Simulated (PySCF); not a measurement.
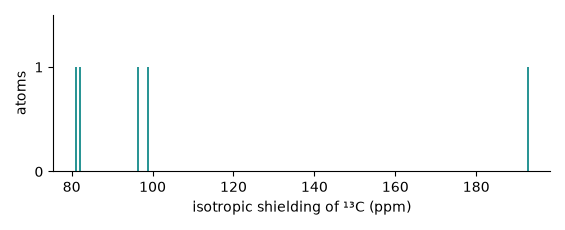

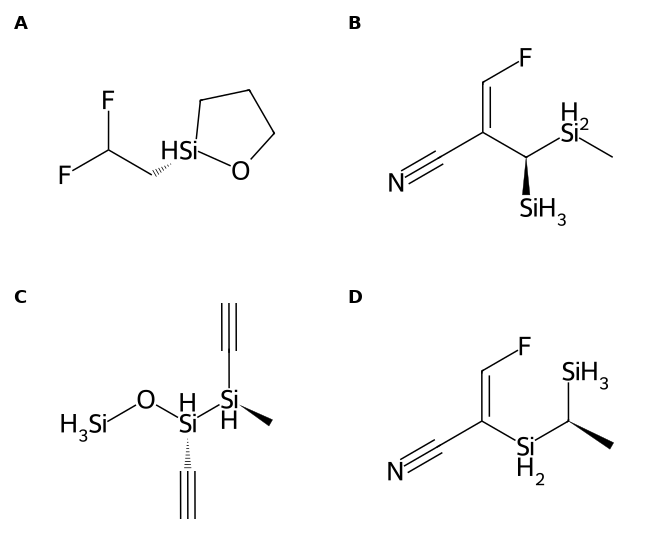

The sticks are computed shieldings of one of the molecules, for one fixed geometry (GFN2-xTB) with near-equal lines merged to their mean. Low shielding means a high chemical shift. Method: GIAO PBE0/pcSseg-1 NMR shielding, non-relativistic, gas phase (PySCF 2.14.0).

Match the spectrum to a structure.

Answer. C, `C#C[Si@@H](C)[Si@H](C#C)O[SiH3]`. Its 5 C atoms give lines at 81.0, 82.1, 96.5, 99.0, 192.7 ppm.

The geometry is semi-empirical. Around Si such bond lengths and angles can be off by a tenth of an ångström or more and by several degrees, and values that hang on the shape move with them.

Cost: 4 timed runs behind this (PBE0/pcSseg-1 NMR shielding; inputs of 19 atoms) needed 28 to 68 s of wall time each, on one thread of various AMD EPYC and Intel Xeon processors. The hosts were shared, so the times are rough.
